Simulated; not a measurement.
# GaO5: from a guess to a relaxed structure

Where does this trial cell of GaO5 go when cell and atoms are let free?

Method: DFT PBE, scalar-relativistic, plane waves, PAW.

## (1) The structure to begin with

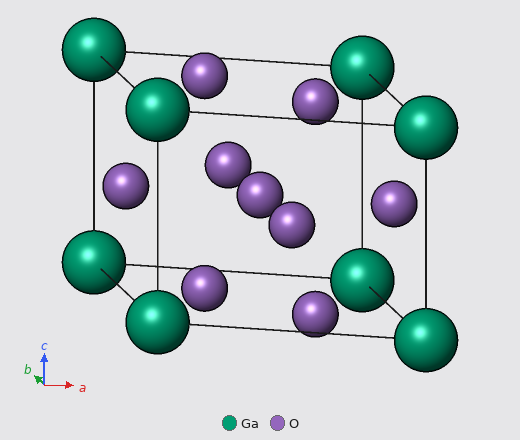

Start, viewed slightly off an axis; gallium teal, oxygen purple. Atoms on the faces are drawn again on the opposite ones.

Coordinates:

```xyz
6
Lattice="4.6746 0.0000 0.0000 -2.3373 4.0483 0.0000 0.0000 0.0000 3.6309" Properties=species:S:1:pos:R:3 pbc="T T T"
Ga    0.0000    0.0000    0.0000
O     0.0000    2.6989    0.0000
O     2.3373    1.3494    0.0000
O     2.3373    0.0000    1.8154
O     1.1686    2.0242    1.8154
O    -1.1686    2.0242    1.8154
```

The cell is invented: species swapped into a database cell of ErZn5 (P6/mmm, No. 191), with Ga on the Er sites and O on the Zn sites. Lengths come from tabulated atomic sizes and are only a guess.

## (2) Probe: one point on a coarse mesh

input.yaml reads:

```yaml
crystal:
  lattice:
    - [4.67459656, 0.0, 0.0]
    - [-2.33729828, 4.04831937, 0.0]
    - [0.0, 0.0, 3.63088091]
  atoms:
    - { symbol: Ga, position: [0.0, 0.0, 0.0] }
    - { symbol: O, position: [0.33333333, 0.66666667, 0.0] }
    - { symbol: O, position: [0.66666667, 0.33333333, 0.0] }
    - { symbol: O, position: [0.5, 0.0, 0.5] }
    - { symbol: O, position: [0.5, 0.5, 0.5] }
    - { symbol: O, position: [0.0, 0.5, 0.5] }
basis:
  ecutwfc: 420
kpoints:
  mp_grid: { grid: [6, 6, 6] }
hamiltonian:
  xc: pbe
scf:
  occupations: { method: gaussian, width: 0.1 }
  lower_state_search: "off"
output:
  forces: true
  stress: true
  eigenvalues: true
```

On the command line:

```bash
dft run input.yaml --threads 1 --pin off --max-ram 2560MiB --backend cpu --events-out ev --progress --plain --runs-dir out
```

Output (excerpt; [...] marks lines left out):

```text
[...]
SCF converged after 8 iterations
Free energy (F): -6598.142192 eV
[...]
E sigma→0 (E₀):  -6598.127569 eV
Entropy (-TS):   -0.029246 eV (-4.874 meV/atom)
Fermi energy:    4.171010 eV
[...]
--- Forces (eV/Å), atoms counted from 1 ---
  atom   1  Ga     0.00000000    -0.00000000     0.00000000
  atom   2  O      0.00000000    -0.00000000     0.00000000
  atom   3  O      0.00000000     0.00000000     0.00000000
  atom   4  O     -0.00000000     0.00000000     0.00000000
  atom   5  O      0.00000000     0.00000000     0.00000000
  atom   6  O      0.00000000    -0.00000000     0.00000000
[...]
--- Stress (GPa, compression-positive) ---
      -14.459861       0.000000       0.000000
        0.000000     -14.459861       0.000000
        0.000000       0.000000     -14.591465
  P = ⅓ Tr σ = -14.5037 GPa (-145.037 kbar)
--- Band table (eV; the first three rows and the last of 28) ---
  k-point 0: bands = ["-15.1013", "-12.2028", "-11.9413", "-11.9413", "-11.2970", "-9.8887", "-9.8747", "-9.8747", "-9.8147", "-9.8147", "-0.9039", "-0.0453", "0.1611", "0.1611", "1.3184", "2.0031", "2.0031", "2.5460", "2.8385", "2.8385", "3.5747", "3.5747", "4.4374", "4.9386", "4.9386", [...]
[...]
```

It took 6.7 s on 1 thread of Intel Xeon at 2.50GHz (Skylake/Cascade Lake), shared host; peak memory 0.36 GiB.

From the probe: pressure -14.5 GPa, largest force 0.00 eV/Å, gap on this mesh none (metal). A cheap, loose relaxation comes first.

## (3) Spin check on a coarse mesh

input.yaml reads:

```yaml
crystal:
  lattice:
    - [4.67459656, 0.0, 0.0]
    - [-2.33729828, 4.04831937, 0.0]
    - [0.0, 0.0, 3.63088091]
  atoms:
    - { symbol: Ga, position: [0.0, 0.0, 0.0] }
    - { symbol: O, position: [0.33333333, 0.66666667, 0.0], spin: 1.0 }
    - { symbol: O, position: [0.66666667, 0.33333333, 0.0], spin: 1.0 }
    - { symbol: O, position: [0.5, 0.0, 0.5], spin: 1.0 }
    - { symbol: O, position: [0.5, 0.5, 0.5], spin: 1.0 }
    - { symbol: O, position: [0.0, 0.5, 0.5], spin: 1.0 }
basis:
  ecutwfc: 420
kpoints:
  mp_grid: { grid: [6, 6, 6] }
hamiltonian:
  xc: pbe
scf:
  occupations: { method: gaussian, width: 0.1 }
  lower_state_search: "off"
output:
  forces: true
  stress: true
  eigenvalues: true
  populations: true
magnetization:
  spin_polarized: true
```

On the command line:

```bash
dft run input.yaml --threads 1 --pin off --max-ram 2560MiB --backend cpu --events-out ev --progress --plain --runs-dir out
```

Output:

```text
Warning: RAYON_NUM_THREADS=1 ignored (pool sized by the plan → 1); use --threads N
Engine: dft, x86_64-unknown-linux-gnu
Pseudopotentials: kind: paw
Pseudopotential: Ga, paw, valence charge 13, recommended cutoff 420 eV (normal), Ga.paw
Pseudopotential: O, paw, valence charge 6, recommended cutoff 420 eV (normal), O.paw
Functional definition: PBE
  parameter kappa = 0.804
  parameter beta = 0.06672455060314922
  exchange = pbe_x(kappa = kappa, mu = beta*pi^2/3)
  correlation = pbe_c(beta = beta)
Crystal: 6 atoms, lattice volume = 68.712 Å³
Basis set: ecut = 420 eV, 1339 PW (Γ), exchange–correlation on 64×64×50 points (8 copies of the dense FFT grid, shifted against one another)
Bands: 30, of which v1, the nominal top of the filled ones, is band 22 counted from 1 (21 counted from 0)
Symmetry: 24 space group operations
Space group: P6/mmm (ITA 191), of the structure as read, at distance tolerance 4.1e-5 Å
Magnetic group: BNS 191.233 (UNI 1463), of the structure as read, at distance tolerance 4.1e-5 Å
k-points: 28 of 216
Non-local potential: Ga, projectors of the file, l = 0: 2, l = 1: 2, l = 2: 3, l = 3: 1
Non-local potential: O, projectors of the file, l = 0: 2, l = 1: 2, l = 2: 1
PAW form: soft (Blöchl's): semilocal exchange-correlation on the pseudo side does not see the compensation charge
PAW one-centre angular grid: Ga, 590 points (default); XC on 64 Gauss nodes
PAW one-centre angular grid: O, 110 points (default); XC on 64 Gauss nodes
Starting moments: Σ|m| = 5 μB on 5 of 6 sites
Initial wavefunctions: pseudopotential atomic-orbital guess
Functional: x = pbe(κ = 0.804, μ = 0.2195149727645171), c = pbe(β = 0.06672455060314922)
SCF iter   1: F=—  HF=-6599.190245 eV  |F-HF|=—  |Δ(HF+E_count)|=         —  Δρ=6.18e-2 (↑6.18e-2 ↓4.62e-2)  dr2=5.73e0  dr2_m=3.61e-1  M=3.342 μB ∫|m|=3.418 μB  β_m=0.30  ethr=3.10e-3  ⟨swp⟩=5.8  Hψ=6555  notcnv=0
preconditioner: auto → Kerker (q_TF=auto, 2.523 Å⁻¹)  [metal: Δε(μ)=0.010 eV  Ē_g=13.317 eV  σ=0.100 eV  W_gap=0.05  n_scr=20 (ndim 8)  ℏωp=29.4 eV  f_vac=0.000  D(μ)=4.45/eV (n_scr^D=44)]
spin=Collinear: Kerker preconditioning applied to the charge; magnetization (m = ρ↑ − ρ↓) channel mixes plain (no charge-response kernel on spin).
SCF iter   2: F=—  HF=-6598.523405 eV  |F-HF|=—  |Δ(HF+E_count)|=   6.67e-1  Δρ=4.03e-2 (↑4.03e-2 ↓3.26e-2)  dr2=3.40e0  dr2_m=5.29e-2  M=3.821 μB ∫|m|=3.861 μB  β_m=0.30  ethr=3.10e-3  ⟨swp⟩=2.9  Hψ=3601  notcnv=0  defer=40
SCF iter   3: F=—  HF=-6598.347190 eV  |F-HF|=—  |Δ(HF+E_count)|=   1.76e-1  Δρ=3.74e-2 (↑3.31e-2 ↓3.74e-2)  dr2=2.94e0  dr2_m=1.79e-1  M=3.375 μB ∫|m|=3.428 μB  β_m=0.30  ethr=3.10e-3  ⟨swp⟩=2.3  Hψ=2515  notcnv=0  defer=40
SCF iter   4: F=—  HF=-6598.061862 eV  |F-HF|=—  |Δ(HF+E_count)|=   2.85e-1  Δρ=1.45e-2 (↑1.06e-2 ↓1.45e-2)  dr2=1.11e-1  dr2_m=6.12e-2  M=3.486 μB ∫|m|=3.539 μB  β_m=0.30  ethr=3.10e-3  ⟨swp⟩=2.0  Hψ=2526  notcnv=0  defer=47
SCF iter   5: F=—  HF=-6598.046258 eV  |F-HF|=—  |Δ(HF+E_count)|=   1.56e-2  Δρ=1.05e-2 (↑1.05e-2 ↓9.74e-3)  dr2=8.61e-2  dr2_m=4.80e-2  M=3.382 μB ∫|m|=3.433 μB  β_m=0.30  ethr=2.57e-4  ⟨swp⟩=2.0  Hψ=3017  notcnv=0  defer=46
SCF iter   6: F=—  HF=-6598.037158 eV  |F-HF|=—  |Δ(HF+E_count)|=   9.10e-3  Δρ=1.01e-2 (↑1.01e-2 ↓6.41e-3)  dr2=2.11e-2  dr2_m=3.56e-2  M=3.364 μB ∫|m|=3.418 μB  β_m=0.30  ethr=2.00e-4  ⟨swp⟩=2.0  Hψ=2986  notcnv=0  defer=47
SCF iter   7: F=—  HF=-6598.051012 eV  |F-HF|=—  |Δ(HF+E_count)|=   1.39e-2  Δρ=1.03e-2 (↑7.02e-3 ↓1.03e-2)  dr2=6.03e-2  dr2_m=3.79e-2  M=3.271 μB ∫|m|=3.326 μB  β_m=0.30  ethr=4.90e-5  ⟨swp⟩=2.2  Hψ=2563  notcnv=0  defer=47
SCF iter   8: F=—  HF=-6598.056269 eV  |F-HF|=—  |Δ(HF+E_count)|=   5.26e-3  Δρ=8.09e-3 (↑6.33e-3 ↓8.09e-3)  dr2=1.08e-2  dr2_m=3.10e-2  M=3.233 μB ∫|m|=3.290 μB  β_m=0.30  ethr=4.90e-5  ⟨swp⟩=1.0  Hψ=1719  notcnv=0  defer=47
SCF iter   9: F=—  HF=-6598.062534 eV  |F-HF|=—  |Δ(HF+E_count)|=   6.26e-3  Δρ=6.47e-3 (↑6.43e-3 ↓6.47e-3)  dr2=2.14e-4  dr2_m=2.61e-2  M=3.207 μB ∫|m|=3.265 μB  β_m=0.30  ethr=2.50e-5  ⟨swp⟩=2.0  Hψ=2393  notcnv=0  defer=47
SCF iter  10: F=—  HF=-6598.068267 eV  |F-HF|=—  |Δ(HF+E_count)|=   5.73e-3  Δρ=6.25e-3 (↑6.01e-3 ↓6.25e-3)  dr2=2.48e-4  dr2_m=2.36e-2  M=3.181 μB ∫|m|=3.240 μB  β_m=0.30  ethr=4.98e-7  ⟨swp⟩=2.0  Hψ=2785  notcnv=0  defer=47
[... 12 lines left out ...]
spin-set hold released at iteration 21 (site moments' squared step at or under half its running peak, from the soft ceiling on): the magnetisation degrees of freedom join the quasi-Newton model from the next iteration; the mixer history was flushed
[... 26 lines left out ...]
SCF iter  48: F=—  HF=-6598.152088 eV  |F-HF|=—  |Δ(HF+E_count)|=   2.53e-3  Δρ=1.43e-3 (↑1.29e-3 ↓1.43e-3)  dr2=5.21e-5  dr2_m=1.13e-3  M=3.086 μB ∫|m|=3.813 μB  β_m=0.05  ethr=1.25e-8  ⟨swp⟩=3.0  Hψ=4014  notcnv=0  defer=51
SCF iter  49: F=—  HF=-6598.155381 eV  |F-HF|=—  |Δ(HF+E_count)|=   3.29e-3  Δρ=1.99e-3 (↑1.47e-3 ↓1.99e-3)  dr2=4.49e-4  dr2_m=1.80e-3  M=2.914 μB ∫|m|=3.941 μB  β_m=0.58  ethr=1.25e-8  ⟨swp⟩=3.0  Hψ=4155  notcnv=0  defer=51
SCF iter  50: F=—  HF=-6598.154720 eV  |F-HF|=—  |Δ(HF+E_count)|=   6.61e-4  Δρ=2.01e-3 (↑1.51e-3 ↓2.01e-3)  dr2=4.77e-4  dr2_m=1.69e-3  M=2.951 μB ∫|m|=3.907 μB  β_m=0.79  ethr=1.25e-8  ⟨swp⟩=2.4  Hψ=3084  notcnv=0  defer=50
SCF iter  51: F=—  HF=-6598.154798 eV  |F-HF|=—  |Δ(HF+E_count)|=   7.82e-5  Δρ=1.96e-3 (↑1.75e-3 ↓1.96e-3)  dr2=3.63e-4  dr2_m=2.02e-3  M=2.933 μB ∫|m|=3.886 μB  β_m=0.27  ethr=1.25e-8  ⟨swp⟩=2.3  Hψ=2981  notcnv=0  defer=50
SCF iter  52: F=—  HF=-6598.152448 eV  |F-HF|=—  |Δ(HF+E_count)|=   2.35e-3  Δρ=1.89e-3 (↑1.11e-3 ↓1.89e-3)  dr2=5.07e-4  dr2_m=1.22e-3  M=3.039 μB ∫|m|=3.802 μB  β_m=0.79  ethr=1.25e-8  ⟨swp⟩=3.0  Hψ=4076  notcnv=0  defer=50
SCF iter  53: F=—  HF=-6598.148469 eV  |F-HF|=—  |Δ(HF+E_count)|=   3.98e-3  Δρ=1.57e-3 (↑1.28e-3 ↓1.57e-3)  dr2=2.24e-4  dr2_m=1.20e-3  M=3.339 μB ∫|m|=3.727 μB  ethr=1.25e-8  ⟨swp⟩=5.8  Hψ=8573  notcnv=0
Mixer restart at iter 53: flushing history
iteration 53: the SCF's residuals had fallen too slowly under its mixing. It goes on by minimising its free energy, and can end on another state than longer mixing would; under `scf.algorithm: density_mixing` no SCF does so, but by `scf.convergence.dm_fallback`
SCF iter  54: F=—  HF=-6598.162109 eV  |F-HF|=—  |Δ(HF+E_count)|=   1.36e-2  Δρ=2.04e-3 (↑1.39e-3 ↓2.04e-3)  dr2=1.54e-4  dr2_m=1.84e-3  M=2.586 μB ∫|m|=4.120 μB  ethr=1.25e-8  ⟨swp⟩=4.2  Hψ=10674  notcnv=0
SCF iter  55: F=—  HF=-6598.164912 eV  |F-HF|=—  |Δ(HF+E_count)|=   2.80e-3  Δρ=2.52e-4 (↑1.76e-4 ↓2.52e-4)  dr2=3.55e-5  dr2_m=2.03e-5  M=2.443 μB ∫|m|=4.267 μB  ethr=1.25e-8  ⟨swp⟩=3.8  Hψ=6668  notcnv=0
SCF iter  56: F=—  HF=-6598.164925 eV  |F-HF|=—  |Δ(HF+E_count)|=   1.27e-5  Δρ=2.95e-5 (↑2.95e-5 ↓1.23e-5)  dr2=3.38e-7  dr2_m=1.66e-7  M=2.444 μB ∫|m|=4.291 μB  ethr=1.25e-8  ⟨swp⟩=2.8  Hψ=5965  notcnv=0
Error: SIGTERM received: cancelled by the caller after 56 completed SCF iterations
```

Wall time 2 min (1 thread of Intel Xeon at 2.50GHz (Skylake/Cascade Lake), shared host).

It was stopped at the time limit.

(Continued in part 2 of 3.)
